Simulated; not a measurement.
# Barriers and T(E) in SiC/NbB2, part 2 of 6

Wanted: barrier heights, local density of states and T(E) for SiC/NbB2. The semiconductor is SiC zinc blende(111), undoped, with its far face capped by hydrogen, and the metal is NbB2 AlB2(0001), in direct contact. After relaxation the nearest pair at the metal is Nb–Si at 2.99 Å, at a slant. The common net has a side of 3.097 Å, which strains the semiconductor by +0.0 % and the metal by -0.4 %, against typed lattice constants near PBE's. The first steps treat the bulk crystals alone.

PBE DFT, plane waves, PAW files (the session's first sound run).

So far. Step 2 (Layer spacing of the electrode, 6 atoms, electrode SiC …): Little changed from the start: no atom moved by 0.005 Å and no cell edge by 0.1 %.

## Step 3: Layer spacing of the electrode, 3 atoms, electrode NbB2 AlB2(0001)

System of this step: NbB2. The structure is hexagonal, space group P6/mmm (No. 191). Conventional cell: a = 3.097 Å, b = 3.097 Å, c = 3.330 Å, α = 90.00°, β = 90.00°, γ = 120.00°. Nearest to Nb lie 12 B at 2.44 Å. B has 3 B at 1.79 Å and 6 Nb at 2.44 Å nearest. Farther neighbours are not listed.

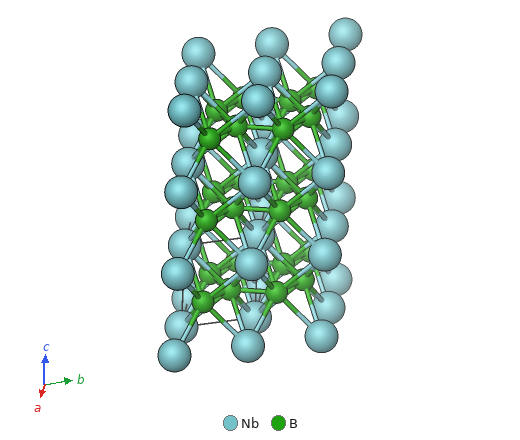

The cell of this step (niobium teal, boron green). 2×2×3 cells are drawn. Some periodic images of atoms are drawn too.

The electrode is held to the junction's net and relaxed along the normal; its spacing is used for the ideal lead layers.

Input file input.yaml:

```yaml
crystal:
  lattice:
    - [3.097, 0.0, 0.0]
    - [-1.5485, 2.6820806755, 0.0]
    - [0.0, 0.0, 3.3297144695]
  atoms:
    - { symbol: Nb, position: [0.0, 0.0, 0.0] }
    - { symbol: B, position: [0.3333333333, 0.6666666667, 0.5] }
    - { symbol: B, position: [0.6666666667, 0.3333333333, 0.5] }
kpoints:
  mp_grid: { grid: [12, 12, 9] }
scf:
  occupations: { method: fermi_dirac, width: 0.1 }
  max_iter: 150
hamiltonian:
  xc: pbe
relax:
  f_tol: 0.01
  max_steps: 40
  cell: { fix: [a, b, angles] }
```

Command:

```console
dft run input.yaml --threads 4 --pin off --max-ram 12288MiB --backend cpu --events-out ev --progress --plain --runs-dir out
```

Numbers of over 12 decimals in the logs are rounded to 6 here.

Output:

```text
[...]
Crystal: 3 atoms, lattice volume = 27.658 Å³
Basis set: ecut = 420 eV, 551 PW (Γ), exchange–correlation on 48×48×48 points (8 copies of the dense FFT grid, shifted against one another)
Bands: 14, of which v1, the nominal top of the filled ones, is band 10 counted from 1 (9 counted from 0)
Symmetry: 24 space group operations
[...]
k-points: 95 of 1296
[...]
SCF iter   1: F=—  HF=-4866.323134 eV  |F-HF|=—  |Δ(HF+E_count)|=         —  Δρ=1.35e-3  dr2=2.68e-4  ethr=1.77e-3  ⟨swp⟩=5.1  Hψ=7097  notcnv=0
[...]
SCF iter   6: F=-4866.322923 eV  HF=-4866.322923 eV  |F-HF|=1.68e-9  |Δ(HF+E_count)|=   2.40e-8  Δρ=4.29e-6  dr2=2.46e-9  ethr=2.91e-10  ⟨swp⟩=1.9  Hψ=4593  notcnv=0
SCF 1 converged in 6 iterations: F = -4866.322923 eV  dr2 = 2.46e-9
[...]
relax step   1: F+E_penalty+E_count = -4866.32292314 eV  Δ(F+E_penalty+E_count) = +0.000e0 eV  max|allowed force component| = 3.207e-16 eV/Å  Δτ_max = 0.0000 Å  P = +2.164 GPa  Ω = 27.658 Å³  fix = [a, b, alpha, beta, gamma]  reactions: a +2.456, b +2.456 GPa  (6 SCF iters, dr2 threshold 1.00e-7 eV, accepted)
Crystal: 3 atoms, lattice volume = 27.786 Å³
Basis set: ecut = 420 eV, 563 PW (Γ), exchange–correlation on 48×48×48 points (8 copies of the dense FFT grid, shifted against one another)
[...]
SCF iter   6: F=-4866.323204 eV  HF=-4866.323204 eV  |F-HF|=9.09e-13  |Δ(HF+E_count)|=  8.00e-11  Δρ=2.15e-7  dr2=8.89e-12  ethr=2.44e-12  ⟨swp⟩=1.0  Hψ=3696  notcnv=0
SCF 2 converged in 6 iterations: F = -4866.323204 eV  dr2 = 8.89e-12
relax step   2: F+E_penalty+E_count = -4866.32320431 eV  Δ(F+E_penalty+E_count) = -2.812e-4 eV  max|allowed force component| = 9.252e-17 eV/Å  Δτ_max = 0.0000 Å  P = +0.900 GPa  Ω = 27.786 Å³  energy of the carried Pulay correction = -1.598e-4 eV  fix = [a, b, alpha, beta, gamma]  reactions: a +1.583, b +1.583 GPa  (6 SCF iters, dr2 threshold 3.00e-7 eV, accepted)
Crystal: 3 atoms, lattice volume = 27.757 Å³
[...]
SCF iter   6: F=-4866.323283 eV  HF=-4866.323283 eV  |F-HF|=0.00e0  |Δ(HF+E_count)|=  3.64e-12  Δρ=4.81e-8  dr2=4.33e-13  ethr=1.00e-12  ⟨swp⟩=1.0  Hψ=3040  notcnv=0
SCF 3 converged in 6 iterations: F = -4866.323283 eV  dr2 = 4.33e-13
relax step   3: F+E_penalty+E_count = -4866.32328305 eV  Δ(F+E_penalty+E_count) = -7.874e-5 eV  max|allowed force component| = 2.591e-16 eV/Å  Δτ_max = 0.0000 Å  P = +1.184 GPa  Ω = 27.757 Å³  energy of the carried Pulay correction = -1.236e-4 eV  fix = [a, b, alpha, beta, gamma]  reactions: a +1.779, b +1.779 GPa  (6 SCF iters, dr2 threshold 3.00e-7 eV, accepted)
[...]
SCF iter   8: F=-4866.323411 eV  HF=-4866.323411 eV  |F-HF|=1.82e-12  |Δ(HF+E_count)|=    0.00e0  Δρ=1.04e-10  dr2=2.19e-18  ethr=1.00e-12  ⟨swp⟩=1.5  Hψ=3119  notcnv=0
SCF 4 converged in 8 iterations: F = -4866.323411 eV  dr2 = 2.19e-18
relax step   4: F+E_penalty+E_count = -4866.32341099 eV  Δ(F+E_penalty+E_count) = -1.279e-4 eV  max|allowed force component| = 2.591e-16 eV/Å  Δτ_max = 0.0000 Å  P = +1.190 GPa  Ω = 27.757 Å³  fix = [a, b, alpha, beta, gamma]  reactions: a +1.782, b +1.782 GPa  stress off target by 5.87e-3 GPa on what of the cell is left free  SCF on the basis re-selected at this cell (its energy is not comparable with the rows above)  (8 SCF iters)
basis re-selected at this cell: Δ(F+E_penalty+E_count) = -1.279e-4 eV, ΔP = +0.006 GPa vs the last step (what re-selecting the basis moved, of the pressure what is left beyond the Pulay correction that the steps carried, after the strain that the cell walked since its last selection, with what the two solves' SCF thresholds leave and, on support functions, any second-order correction that the steps lacked; it is no m [...]
SCF converged after 8 iterations
Free energy (F): -4866.323411 eV
[...]
Internal energy: -4866.289981 eV  (E = F + TS)
E sigma→0 (E₀):  -4866.306696 eV
Entropy (-TS):   -0.033430 eV (-11.143 meV/atom)
Fermi energy:    18.394717 eV
[...]
--- Stress (GPa, compression-positive) ---
        1.782196       0.000000      -0.000000
       -0.000000       1.782196      -0.000000
       -0.000000      -0.000000       0.005873
  P = ⅓ Tr σ = 1.1901 GPa (11.901 kbar)
--- Relaxed structure (3 steps of the walk, 3 accepted, 1 SCFs on fresh bases) ---
[...]
cell:  # Å, volume = 27.7567 Å³
    - [3.097000, 0, 0]
    - [-1.548500, 2.682081, 0]
    - [0, 0, 3.341604]
  atoms:
    - { symbol: Nb, position: [0, 0, 0] }
    - { symbol: B, position: [0.333333, 0.666667, 0.5] }
    - { symbol: B, position: [0.666667, 0.333333, 0.5] }
```

The job ended after 2.5 s (4 threads of AMD EPYC 7R13 (Zen 3), shared host; peak memory 0.42 GiB; 8.1 s of CPU time).

Step by step:

| step | energy less that of the first step (eV) | largest force component (eV/Å) | pressure (GPa) | volume (Å³) |
| --- | --- | --- | --- | --- |
| 1 | 0.0000 | 0.0000 | 2.16 | 27.66 |
| 2 | -0.0003 | 0.0000 | 0.90 | 27.79 |
| 3 | -0.0004 | 0.0000 | 1.18 | 27.76 |
| 4* | -0.0005 | 0.0000 | 1.19 | 27.76 |

Relaxation steps marked * repeat the geometry before them on a plane-wave basis chosen anew for their cell, so energy and pressure can jump there.

Forces are held to the 24 operations that the run works with; a distortion that breaks them can't arise in this run.

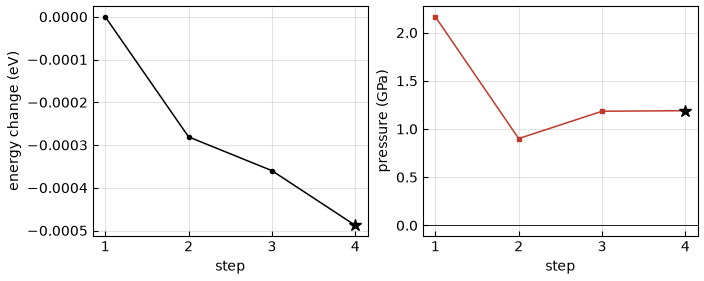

Energy and pressure along the relaxation. Stars mark steps on a basis chosen anew.

```csv
"conventional cell, symmetrised",before,after,change
a (Å),3.097,3.097,-0.0 %
b (Å),3.097,3.097,-0.0 %
c (Å),3.330,3.342,+0.4 %
volume (Å³/atom),9.22,9.25,+0.4 %
```

Final coordinates:

```cif
data_structure
_symmetry_space_group_name_H-M 'P 1'
_symmetry_Int_Tables_number 1
_cell_length_a 3.0970
_cell_length_b 3.0970
_cell_length_c 3.3416
_cell_angle_alpha 90.000
_cell_angle_beta 90.000
_cell_angle_gamma 120.000
_cell_volume 27.76
loop_
_atom_site_label
_atom_site_type_symbol
_atom_site_fract_x
_atom_site_fract_y
_atom_site_fract_z
_atom_site_occupancy
Nb1 Nb 0.00000 0.00000 0.00000 1
B2 B 0.33333 0.66667 0.50000 1
B3 B 0.66667 0.33333 0.50000 1
```

This step gave:

```
free energy  : -4866.3234 eV
Fermi energy : 18.39 eV
pressure     : 1.190 GPa
```

[end of part 2 of 6]

[Logs are printed without paths, hosts, clocks, repeated set-up lines and the standing remarks that a program may print on its own settings, such as how far it seeks lower states.]

[Hosts, paths, dates, database ids (printed as entryN), source tags and the programs' standing remarks are cut or masked in the printed files.]
